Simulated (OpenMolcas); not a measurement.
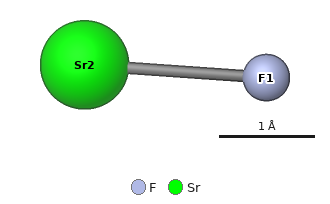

Fig. 1: The structure (ball-and-stick view, seen at a tilt; atoms are numbered from 1 in the order of the input). Sticks mark near contacts. Bond lengths as drawn: F–Sr 1.94 Å.

Single-point calculation of SrF (part 1 of 2)

- system: SrF, multiplicity 2
- method: HF/ANO-RCC-MB, ROHF, DKH2 (OpenMolcas 26.06)

The geometry comes from this level: GFN2-xTB.

Input file
```
&gateway
 coord
 2
 bohr
 F      0.00000000     0.00000000     0.00000000
 Sr     0.00000000     0.00000000     3.67177565
 basis
 ANO-RCC-MB
 group
 NoSym

&seward

&scf
 uhf
 spin
 2
 prorbitals
 1 1

&rasscf
 fileorb
 $Project.UnaOrb
 spin
 2
 nactel
 1 0 0
 inactive
 23
 ras2
 1
 outorbitals
 Canonical
 orblisting
 Nothing
```

Run on 1 thread of Arm Neoverse V2, 24 GiB of memory available, shared host.

Launch command:
```bash
export MOLCAS_MEM=1860
pymolcas step1.inp > step1.log
```

Output
```
--- Start Module: gateway ---

                                              &GATEWAY

                       available to each process: 1.9 GB of memory, 1 thread

++    Symmetry information:
      ---------------------

                    Character Table for C1

                             E
                    a        1  x, y, xy, Rz, z, xz, Ry, yz, Rx, I
--

++    Basis set information:
      ----------------------

      Basis set label: F.ANO-RCC...2S1P.

      Electronic valence basis set:
      ------------------
      Associated Effective Charge   9.000000 au
      Associated Actual Charge      9.000000 au
      Nuclear Model: Point charge

      Shell  nPrim  nBasis  Cartesian Spherical Contaminant
         s      14       2        X
         p       9       1        X

      Basis set label: SR.ANO-RCC...5S4P1D.

      Electronic valence basis set:
      ------------------
      Associated Effective Charge  38.000000 au
      Associated Actual Charge     38.000000 au
      Nuclear Model: Point charge

      Shell  nPrim  nBasis  Cartesian Spherical Contaminant
         s      23       5        X
         p      19       4        X
         d      12       1                 X
--

++    Molecular structure info:
      -------------------------

                    ************************************************
                    **** Cartesian Coordinates / bohr, angstrom ****
                    ************************************************

     Center  Label                x              y              z                     x              y              z
        1      F1               0.000000       0.000000       0.000000              0.000000       0.000000       0.000000
        2      SR2              0.000000       0.000000       3.671776              0.000000       0.000000       1.943020
--

            Nuclear Potential Energy             93.14294570 au

--- Stop Module: gateway /rc=_RC_ALL_IS_WELL_ ---

--- Start Module: seward ---

                                              &SEWARD

                       available to each process: 1.9 GB of memory, 1 thread

               SEWARD will generate:
                  Multipole Moment integrals up to order  2
                  Kinetic Energy integrals
                  Nuclear Attraction integrals (point charge)
                  One-Electron Hamiltonian integrals
                  Velocity integrals
                  Relativistic Douglas-Kroll-Hess integrals:
                    - Parametrization         : EXP
                    - DKH order of Hamiltonian: 2
                    - DKH order of Properties : 0
                         - multipole moment operators
                         - electric potential operators
                         - contact operators
                  Orbital angular momentum around (  0.0000   0.0000   3.0192 )
                  Velocity quadrupole around (  0.0000   0.0000   3.0192 )
                  Atomic mean-field integrals
                  Two-Electron Repulsion integrals

                   Integrals are discarded if absolute value <: 1.00E-14
                   Integral cutoff threshold is set to       <: 1.00E-16

            Nuclear Potential Energy             93.14294570 au

      Basis set specifications :
      Symmetry species         a
      Basis functions           27

--- Stop Module: seward /rc=_RC_ALL_IS_WELL_ ---
--- Module seward spent 1 second ---

--- Start Module: scf ---

                                                &SCF

                       available to each process: 1.9 GB of memory, 1 thread

++    Input section:
      --------------

      Header of the integral files:

      Cartesian coordinates in angstrom:
      -----------------------------------------------------
      No.  Label        X            Y            Z
      -----------------------------------------------------
       1   F1         0.00000000   0.00000000   0.00000000
       2   SR2        0.00000000   0.00000000   1.94302000
      -----------------------------------------------------
      Nuclear repulsion energy =   93.14294570
--

++    Orbital specifications:
      -----------------------

      Symmetry species               1
                                     a
      Frozen orbitals                0
      Occupied orbitals alpha       24
      Occupied orbitals beta        23
      Secondary orbitals alpha       3
      Secondary orbitals beta        4
      Deleted orbitals               0
      Total number of orbitals      27
      Number of basis functions     27
--

      Molecular charge                           0.000

++    Optimization specifications:
      ----------------------------

      SCF Algorithm: Conventional USCF
      D(i)-D(i-1) density differences are used
      Number of density matrices in core                 5
      Maximum number of NDDO SCF iterations            400
      Maximum number of HF SCF iterations              400
      Threshold for SCF energy change             1.00E-09
      Threshold for density matrix                1.00E-04
      Threshold for Fock matrix                   1.50E-04
      Threshold for linear dependence             1.00E-09
      Threshold at which DIIS is turned on        1.50E-01
      Maximum depth in the DIIS procedure                5
      Maximum depth in the BFGS Hessian update          30
      Threshold at which QNR/C2DIIS is turned on  7.50E-02
      Threshold for Norm(delta) (QNR/C2DIIS)      1.00E-03
      All orbitals punched on: UHFORB
--

      Input vectors read from INPORB
      Orbital file label: *Guess orbitals

++ Convergence information
                               UHF SCF        iterations: Energy and convergence statistics

Iter     Tot. SCF        One-elec.       Two-elec.     Energy      Max Dij or  Max Fij      DNorm      TNorm      AccCon     Time
         Energy          Energy          Energy        Change      Delta Norm                                                in Sec.

 The total and one-electron energies are shifted by a value of      3000. a.u.

   1  -276.458932923 -1727.798959746  1358.197081120   0.00E+00    4.67E-01*   9.45E-02*    9.88E+00   3.30E+02   None         0.
   2  -276.519051159 -1726.181465538  1356.519468676  -6.01E-02*   1.78E-01*   2.72E-02*    1.22E+00   3.30E+02   EDIIS        0.
   3  -276.523843658 -1726.286984855  1356.620195494  -4.79E-03*   8.19E-02*   1.41E-02*    2.92E-01   3.30E+02   EDIIS        0.
   4  -276.524760331 -1726.266704906  1356.598998873  -9.17E-04*   3.74E-03*   1.11E-02*    1.26E-01   3.30E+02   c2DIIS       0.
   5  -276.524988123 -1726.262971832  1356.595038007  -2.28E-04*   2.81E-03*   4.11E-04*    1.30E-02   3.30E+02   QNRc2DIIS    0.
   6  -276.524989620 -1726.263072935  1356.595137613  -1.50E-06*   3.56E-03*   2.27E-04*    4.66E-03   3.30E+02   QNRc2DIIS    0.
   7  -276.524990295 -1726.264251365  1356.596315367  -6.76E-07*   2.34E-04    2.49E-05     5.96E-03   3.30E+02   QNRc2DIIS    0.
   8  -276.524990301 -1726.263958611  1356.596022608  -5.84E-09*   9.13E-05    6.46E-06     3.57E-04   3.30E+02   QNRc2DIIS    0.
   9  -276.524990301 -1726.263914522  1356.595978518  -5.59E-10    2.25E-05    1.63E-06     1.37E-04   3.30E+02   QNRc2DIIS    0.

       Convergence after   9 Iterations
--

 *****************************************************************************************************************************
 *                                             SCF/KS-DFT Program, Final results                                             *
 *                                                       Final Results                                                       *
 *****************************************************************************************************************************

::    Total SCF energy                              -3276.5249903015
      One-electron energy                           -4726.2639145222
      Two-electron energy                            1356.5959785182
      Nuclear repulsion energy                         93.1429457026
      Kinetic energy (interpolated)                  3557.3563898202
      Virial theorem                                    0.9210561527
      Total spin, S(S+1)                                0.7516970385
      Total spin, S                                     0.5008481596
      Max non-diagonal density matrix element           0.0000112687
      Max non-diagonal Fock matrix element              0.0000009888

      All orbitals with orbital energies smaller than  E(LUMO)+0.5 are printed

++    Molecular orbitals:
      -------------------

      Title: UHF orbitals (alpha)

      Molecular orbitals for symmetry species 1: a

          Orbital            1         2         3         4         5         6         7         8         9        10
          Energy         -595.0797  -83.0701  -73.6250  -73.6250  -73.6250  -25.7258  -13.9317  -10.7840  -10.7840  -10.7823
          Occ. No.          1.0000    1.0000    1.0000    1.0000    1.0000    1.0000    1.0000    1.0000    1.0000    1.0000

          Orbital           11        12        13        14        15        16        17        18        19        20
          Energy           -5.5674   -5.5674   -5.5653   -5.5653   -5.5647   -1.9429   -1.3136   -1.0931   -1.0931   -1.0453
          Occ. No.          1.0000    1.0000    1.0000    1.0000    1.0000    1.0000    1.0000    1.0000    1.0000    1.0000

          Orbital           21        22        23        24        25        26        27
          Energy           -0.3692   -0.3668   -0.3668   -0.1979    0.0511    0.0511    0.1472
          Occ. No.          1.0000    1.0000    1.0000    1.0000    0.0000    0.0000    0.0000

--

++    Static properties:
      ------------------

      LoProp Charges per center

                   F1       SR2
      Nuclear      9.0000  38.0000
      Electronic  -9.9147 -37.0853

      Total       -0.9147   0.9147
--

      All orbitals with orbital energies smaller than  E(LUMO)+0.5 are printed

++    Molecular orbitals:
      -------------------

      Title: UHF orbitals (beta)

      Molecular orbitals for symmetry species 1: a

          Orbital            1         2         3         4         5         6         7         8         9        10
          Energy         -595.0788  -83.0691  -73.6246  -73.6246  -73.6240  -25.7257  -13.9296  -10.7832  -10.7832  -10.7804
          Occ. No.          1.0000    1.0000    1.0000    1.0000    1.0000    1.0000    1.0000    1.0000    1.0000    1.0000

          Orbital           11        12        13        14        15        16        17        18        19        20
          Energy           -5.5668   -5.5668   -5.5644   -5.5644   -5.5637   -1.9359   -1.3116   -1.0897   -1.0897   -1.0405
          Occ. No.          1.0000    1.0000    1.0000    1.0000    1.0000    1.0000    1.0000    1.0000    1.0000    1.0000

          Orbital           21        22        23        24        25        26        27
          Energy           -0.3718   -0.3718   -0.3606    0.0232    0.0857    0.0857    0.1674
          Occ. No.          1.0000    1.0000    1.0000    0.0000    0.0000    0.0000    0.0000

--

++    Molecular charges:
      ------------------

      Mulliken charges per centre and basis function type
      ---------------------------------------------------

                            F1                      SR2
                     alpha        beta       alpha        beta
      1s           1.0000      1.0000      1.0000      1.0000
      2s           0.9802      0.9802      1.0000      1.0000
      2px          0.9689      0.9769      1.0000      1.0000
      2pz          0.9987      0.9915      1.0000      1.0000
      2py          0.9689      0.9769      1.0000      1.0000
      3s           0.0000      0.0000      1.0000      1.0000
      3px          0.0000      0.0000      1.0000      1.0000
      3pz          0.0000      0.0000      1.0000      1.0000
      3py          0.0000      0.0000      1.0000      1.0000
      4s           0.0000      0.0000      1.0000      1.0000
      3d2+         0.0000      0.0000      1.0000      1.0000
      3d1+         0.0000      0.0000      1.0000      1.0000
      3d0          0.0000      0.0000      1.0000      1.0000
      3d1-         0.0000      0.0000      1.0000      1.0000
      3d2-         0.0000      0.0000      1.0000      1.0000
      4px          0.0000      0.0000      1.0000      0.9999
      4pz          0.0000      0.0000      0.9991      0.9976
      4py          0.0000      0.0000      1.0000      0.9999
      5s           0.0000      0.0000      0.7915      0.0148
      5px          0.0000      0.0000      0.0311      0.0232
      5pz          0.0000      0.0000      0.2305      0.0158
      5py          0.0000      0.0000      0.0311      0.0232
      Total        4.9167      4.9255     19.0833     18.0745
      Total              9.8423                 37.1577

      Charge           -0.8423                  0.8423

      Total electronic charge=   47.000000

      Total            charge=   -0.000000
--

++    Static properties:
      ------------------

      LoProp Charges per center

                   F1       SR2
      Nuclear      9.0000  38.0000
      Electronic  -9.9147 -37.0853

      Total       -0.9147   0.9147
--
```
